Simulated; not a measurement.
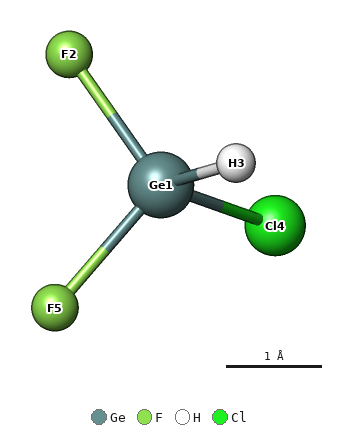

**Figure 1.** The starting structure (ball-and-stick view, seen at a tilt; atoms are numbered from 1 in the order of the input). Sticks mark near contacts. Bond lengths as drawn: Cl–Ge 2.12 Å, F–Ge 1.72 Å and Ge–H 1.52 Å.

## Nudged elastic band, with input and output: GeHClF₂

The run: nudged elastic band of GeHClF₂. Method and program: RKS PBE0/def2-SVP.

It belongs to a series of runs on one base structure; here: band between the two ends. Figures and captions count atoms from 1; the log counts them from 0 in places.

**Output**
```
Engine: dft, aarch64-unknown-linux-gnu
Functional definition: PBE0
  parameter a = 0.25
  parameter kappa = 0.804
  parameter beta = 0.06672455060314922
  exchange = (1 - a)*pbe_x(kappa = kappa, mu = beta*pi^2/3) + a*exact_x
  correlation = pbe_c(beta = beta)
837 factors; integrals over basis functions are off by at most 3.9e-4 eV
mean field evaluation 1: about -74459.1232 eV, gradient 4.4e1 eV
mean field evaluation 2: about -74453.6157 eV, gradient 7.6e1 eV
mean field evaluation 4: about -74462.1771 eV, gradient 1.7e0 eV
mean field evaluation 8: about -74462.1949 eV, gradient 4.3e-2 eV
mean field -74462.19493947 eV, -2736.4351917371 hartree, gradient 4.2e-5 eV, S^2 0.000000; 0 other end points of the search recorded, 0 dependent functions left out
the calculation of the forces begins
reference -74462.19495942 eV, -2736.4351924701 hartree; 34, 34 occupied and 49, 49 virtual orbitals, 837 factors
839 factors; integrals over basis functions are off by at most 1.1e-3 eV
mean field evaluation 16: about -74458.7798 eV, gradient 4.1e1 eV
mean field -74461.53395358 eV, -2736.4109009535 hartree, gradient 1.1e-5 eV, S^2 0.000000; 0 other end points of the search recorded, 0 dependent functions left out
[... from here on the field's lines of each further geometry are left out, up to the last ...]
NEB iter   1: max|band force component| = 1.620e1 eV/Å  barrier→ = 4.1482 eV  barrier← = 3.4872 eV  Δτ_max = 0.1953 Å  (242 SCF iters)
NEB iter   2: max|band force component| = 2.808e0 eV/Å  barrier→ = 2.8223 eV  barrier← = 2.1613 eV  Δτ_max = 0.1985 Å  (235 SCF iters)
NEB iter   3: max|band force component| = 1.944e0 eV/Å  barrier→ = 2.5531 eV  barrier← = 1.8921 eV  Δτ_max = 0.1944 Å  (219 SCF iters)
NEB iter   4: max|band force component| = 1.585e0 eV/Å  barrier→ = 2.4167 eV  barrier← = 1.7557 eV  Δτ_max = 0.1510 Å  (221 SCF iters)
NEB iter   5: max|band force component| = 6.821e-1 eV/Å  barrier→ = 2.6262 eV  barrier← = 1.9652 eV  Δτ_max = 0.1708 Å  (212 SCF iters)
NEB iter   6: max|band force component| = 2.044e0 eV/Å  barrier→ = 2.5331 eV  barrier← = 1.8721 eV  Δτ_max = 0.0888 Å  (207 SCF iters)
NEB iter   7: max|band force component| = 9.508e-1 eV/Å  barrier→ = 2.3879 eV  barrier← = 1.7269 eV  Δτ_max = 0.1535 Å  (205 SCF iters)
NEB iter   8: max|band force component| = 1.050e0 eV/Å  barrier→ = 2.0184 eV  barrier← = 1.3574 eV  Δτ_max = 0.0744 Å  (210 SCF iters)
NEB iter   9: max|band force component| = 7.109e-1 eV/Å  barrier→ = 2.0467 eV  barrier← = 1.3858 eV  Δτ_max = 0.0487 Å  (208 SCF iters)
NEB iter  10: max|band force component| = 1.877e0 eV/Å  barrier→ = 2.0629 eV  barrier← = 1.4020 eV  CI = image 2  Δτ_max = 0.0753 Å  (213 SCF iters)
NEB iter  11: max|band force component| = 1.308e0 eV/Å  barrier→ = 2.2999 eV  barrier← = 1.6389 eV  CI = image 2  Δτ_max = 0.1447 Å  (208 SCF iters)
NEB iter  12: max|band force component| = 2.134e0 eV/Å  barrier→ = 2.4163 eV  barrier← = 1.7553 eV  CI = image 2  Δτ_max = 0.0465 Å  (206 SCF iters)
NEB iter  13: max|band force component| = 2.480e-1 eV/Å  barrier→ = 2.4405 eV  barrier← = 1.7795 eV  CI = image 2  Δτ_max = 0.0195 Å  (196 SCF iters)
NEB iter  14: max|band force component| = 5.682e-2 eV/Å  barrier→ = 2.4400 eV  barrier← = 1.7790 eV  CI = image 2  Δτ_max = 0.0178 Å  (187 SCF iters)
the calculation of the forces begins
reference -74461.43509471 eV, -2736.4072679570 hartree; 34, 34 occupied and 49, 49 virtual orbitals, 840 factors
838 factors; integrals over basis functions are off by at most 1.2e-3 eV
mean field -74459.75535330 eV, -2736.3455385990 hartree, gradient 1.7e-5 eV, S^2 0.000000; 1 other end points of the search recorded, 0 dependent functions left out
the calculation of the forces begins
reference -74459.75537322 eV, -2736.3455393308 hartree; 34, 34 occupied and 49, 49 virtual orbitals, 838 factors
NEB iter  15: max|band force component| = 2.752e-2 eV/Å  barrier→ = 2.4396 eV  barrier← = 1.7786 eV  CI = image 2  Δτ_max = 0.0000 Å  (380 SCF iters)
```

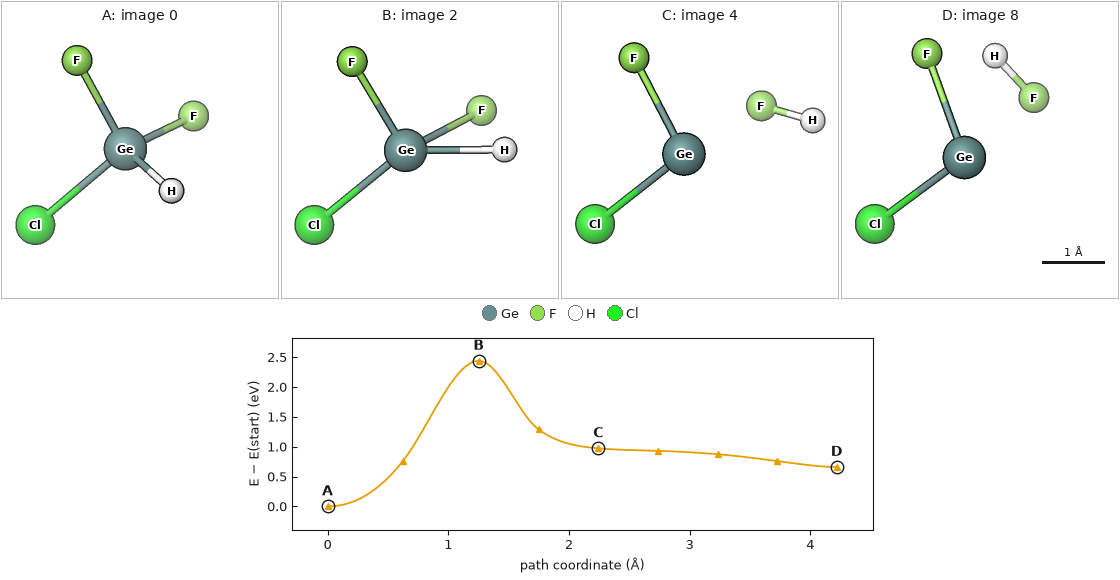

**Figure 2.** Images of the last band (counted from 0; ball-and-stick, seen at a tilt) above the energy along the path; the line is a cubic interpolation that uses the forces. The highest image is number 2, 2.440 eV above the start and 1.779 eV above the end (the climbing image); the end lies 0.661 eV above the start. The path is 4.22 Å long. The band converged in 15 iterations.

```
Total energy: -74459.75537322 eV, -2736.3455393308 hartree
Atom 0 at     0.257644     0.050055    -0.337699 Å, force     0.000235     0.003200    -0.002274 eV/Å
Atom 1 at     0.864533    -0.003984     1.515298 Å, force    -0.004660     0.001647     0.007932 eV/Å
Atom 2 at     1.672983    -0.022337     0.440505 Å, force     0.007880    -0.004046    -0.005167 eV/Å
Atom 3 at    -1.057097     1.732054    -0.522879 Å, force    -0.002794     0.000916    -0.000236 eV/Å
Atom 4 at    -0.798962    -1.315188    -0.430426 Å, force    -0.000660    -0.001717    -0.000254 eV/Å
Dipole moment:     0.384214     0.092751    -0.273905 e Å
this run last wrote the band of iteration 15 to [file]
```

**The last band as extended XYZ (Å, eV, eV/Å)**
```
5
Properties=species:S:1:pos:R:3:forces:R:3 image=0 energy=-74462.19494
Ge    0.2969    0.0444    0.1169    0.0157   0.0123   0.0178
F     0.2913    0.0295    1.8359   -0.0007  -0.0008  -0.0084
H     1.7222   -0.0010   -0.4114    0.0018  -0.0035  -0.0008
Cl   -0.8075    1.7357   -0.5278   -0.0069  -0.0013  -0.0025
F    -0.5638   -1.3680   -0.3489   -0.0098  -0.0067  -0.0060
5
Properties=species:S:1:pos:R:3:forces:R:3 image=1 energy=-74461.42727
Ge    0.2673    0.0482   -0.0401    0.0682   0.0506   1.2767
F     0.5962    0.0256    1.6687   -1.2154   0.0423   0.6956
H     1.7766   -0.0273    0.0105    0.4362  -0.0163  -1.8288
Cl   -0.9736    1.7014   -0.5542    0.3534  -0.1162  -0.0666
F    -0.7274   -1.3072   -0.4202    0.3576   0.0396  -0.0768
5
Properties=species:S:1:pos:R:3:forces:R:3 image=2 energy=-74459.75535
Ge    0.2576    0.0501   -0.3377    0.0002   0.0032  -0.0023
F     0.8645   -0.0040    1.5153   -0.0047   0.0016   0.0079
H     1.6730   -0.0223    0.4405    0.0079  -0.0040  -0.0052
Cl   -1.0571    1.7321   -0.5229   -0.0028   0.0009  -0.0002
F    -0.7990   -1.3152   -0.4304   -0.0007  -0.0017  -0.0003
5
Properties=species:S:1:pos:R:3:forces:R:3 image=3 energy=-74460.90490
Ge    0.2159    0.0490   -0.6465   -0.1471  -0.0002  -1.0106
F     1.0193   -0.0188    1.4736    0.5915  -0.0046  -0.1878
H     1.6803   -0.0245    0.7814    0.0179  -0.0296   1.0461
Cl   -1.1288    1.7512   -0.4976   -0.2244   0.0521   0.0731
F    -0.8476   -1.3164   -0.4461   -0.2380  -0.0176   0.0792
5
Properties=species:S:1:pos:R:3:forces:R:3 image=4 energy=-74461.22120
Ge    0.1372    0.0377   -0.8868   -0.0359  -0.0090  -0.1190
F     1.0145   -0.0156    1.3697    0.0033   0.0079  -0.0548
H     1.9035   -0.0518    1.1105    0.1136  -0.0091   0.1542
Cl   -1.1810    1.7470   -0.4788   -0.0383  -0.0013   0.0135
F    -0.9350   -1.2767   -0.4497   -0.0428   0.0115   0.0061
5
Properties=species:S:1:pos:R:3:forces:R:3 image=5 energy=-74461.26363
Ge    0.1421    0.1778   -1.0111   -0.0021   0.0097  -0.0175
F     1.0591    0.1321    1.2750    0.0159   0.0324  -0.0184
H     1.8056   -0.4101    1.3577   -0.0085  -0.0411   0.0243
Cl   -1.2607    1.7637   -0.4172   -0.0165   0.0000   0.0020
F    -0.8070   -1.2229   -0.5396    0.0113  -0.0010   0.0096
5
Properties=species:S:1:pos:R:3:forces:R:3 image=6 energy=-74461.32008
Ge    0.2712    0.3638   -1.0407   -0.0069   0.0189  -0.0120
F     1.1184    0.1571    1.2663    0.0687   0.0582  -0.0372
H     1.3724   -0.7124    1.4622   -0.1035  -0.0738  -0.0069
Cl   -1.2796    1.7795   -0.3845   -0.0186  -0.0121   0.0051
F    -0.5433   -1.1474   -0.6385    0.0604   0.0088   0.0511
5
Properties=species:S:1:pos:R:3:forces:R:3 image=7 energy=-74461.43508
Ge    0.4265    0.4765   -1.0029    0.0142   0.0241   0.0030
F     1.1521    0.0916    1.3051    0.0951   0.0023  -0.0351
H     0.8979   -0.8019    1.3576   -0.1827  -0.0078  -0.1020
Cl   -1.2534    1.7694   -0.4192   -0.0169  -0.0226   0.0148
F    -0.2839   -1.0950   -0.5758    0.0903   0.0040   0.1193
5
Properties=species:S:1:pos:R:3:forces:R:3 image=8 energy=-74461.53395
Ge    0.5605    0.5157   -0.9270   -0.0033   0.0001   0.0114
F     1.1035    0.0232    1.3242    0.0142   0.0052   0.0077
H     0.5754   -0.7258    1.0784   -0.0073  -0.0045  -0.0134
Cl   -1.1918    1.7208   -0.3967   -0.0027   0.0028  -0.0070
F    -0.1085   -1.0933   -0.4141   -0.0009  -0.0036   0.0013
```

This output came from the following input.

**Input**
```yaml
crystal:
  periodic: [false, false, false]
  atoms:
    - { symbol: Ge, position_ang: [0.296896, 0.044417, 0.116939] }
    - { symbol: F, position_ang: [0.291258, 0.029498, 1.835948] }
    - { symbol: H, position_ang: [1.722234, -0.001049, -0.41144] }
    - { symbol: Cl, position_ang: [-0.807495, 1.735738, -0.527794] }
    - { symbol: F, position_ang: [-0.563792, -1.368003, -0.348854] }
basis:
  gaussian: { orbitals: def2-SVP }
hamiltonian:
  xc: pbe0
neb:
  order_check: false
  images: 7
  f_tol: 0.05
  max_iterations: 60
  spring: 20.0
  final_atoms:
    - { symbol: Ge, position_ang: [0.56045221, 0.5157029, -0.92700085] }
    - { symbol: F, position_ang: [1.10349749, 0.02319933, 1.32420461] }
    - { symbol: H, position_ang: [0.5754261, -0.72583077, 1.07843812] }
    - { symbol: Cl, position_ang: [-1.19177466, 1.72078174, -0.39671142] }
    - { symbol: F, position_ang: [-0.10850013, -1.09325221, -0.41413145] }
  initial_path:
    images:
      - { positions_ang: [[0.296896, 0.044417, 0.116939], [0.291258, 0.029498, 1.835948], [1.722234, -0.001049, -0.41144], [-0.807495, 1.735738, -0.527794], [-0.563792, -1.368003, -0.348854]] }
      - { positions_ang: [[0.22271728, 0.03335292, 0.0876139], [0.48709337, 0.02207247, 1.76252833], [1.71600534, -0.00124824, -0.20188662], [-0.86594113, 1.75494148, -0.5816732], [-0.62077386, -1.36851763, -0.40178341]] }
      - { positions_ang: [[0.14853856, 0.02228883, 0.0582888], [0.68292873, 0.01464695, 1.68910866], [1.70977668, -0.00144747, 0.00766676], [-0.92438725, 1.77414496, -0.6355524], [-0.67775571, -1.36903227, -0.45471281]] }
      - { positions_ang: [[0.07435984, 0.01122475, 0.0289637], [0.8787641, 0.00722142, 1.61568899], [1.70354802, -0.00164671, 0.21722014], [-0.98283338, 1.79334844, -0.68943161], [-0.73473757, -1.3695469, -0.50764222]] }
      - { positions_ang: [[0.00018111, 0.00016067, -0.0003614], [1.07459946, -0.00020411, 1.54226932], [1.69731936, -0.00184594, 0.42677352], [-1.04127951, 1.81255192, -0.74331081], [-0.79171943, -1.37006154, -0.56057163]] }
      - { positions_ang: [[0.14024889, 0.12904623, -0.23202126], [1.08182397, 0.00564675, 1.48775314], [1.41684605, -0.18284215, 0.58968967], [-1.0789033, 1.78960937, -0.65666096], [-0.6209146, -1.30085921, -0.52396158]] }
      - { positions_ang: [[0.28031666, 0.25793179, -0.46368113], [1.08904847, 0.01149761, 1.43323696], [1.13637273, -0.36383835, 0.75260582], [-1.11652708, 1.76666683, -0.57001112], [-0.45010978, -1.23165687, -0.48735154]] }
      - { positions_ang: [[0.42038443, 0.38681735, -0.69534099], [1.09627298, 0.01734847, 1.37872078], [0.85589942, -0.54483456, 0.91552197], [-1.15415087, 1.74372429, -0.48336127], [-0.27930496, -1.16245454, -0.45074149]] }
      - { positions_ang: [[0.56045221, 0.5157029, -0.92700085], [1.10349749, 0.02319933, 1.32420461], [0.5754261, -0.72583077, 1.07843812], [-1.19177466, 1.72078174, -0.39671142], [-0.10850013, -1.09325221, -0.41413145]] }
```

Launched with:
```bash
dft run input.yaml --threads 2 --pin off --max-ram 3072MiB --backend cpu --events-out ev --progress --plain --runs-dir out
```

**Key numbers**

| quantity | value |
| --- | --- |
| outcome | converged |
| highest image above the start | 2.440 eV |
| highest image above the end | 1.779 eV |
| hardware | 2 threads of Arm Neoverse V1, 24 GiB of memory available, shared host |
| wall time | 3.6 min (CPU time 6.9 min) |
| peak memory | 0.15 GiB |

**Notes**

Whether the highest image is a saddle point, and of what order, was not checked.
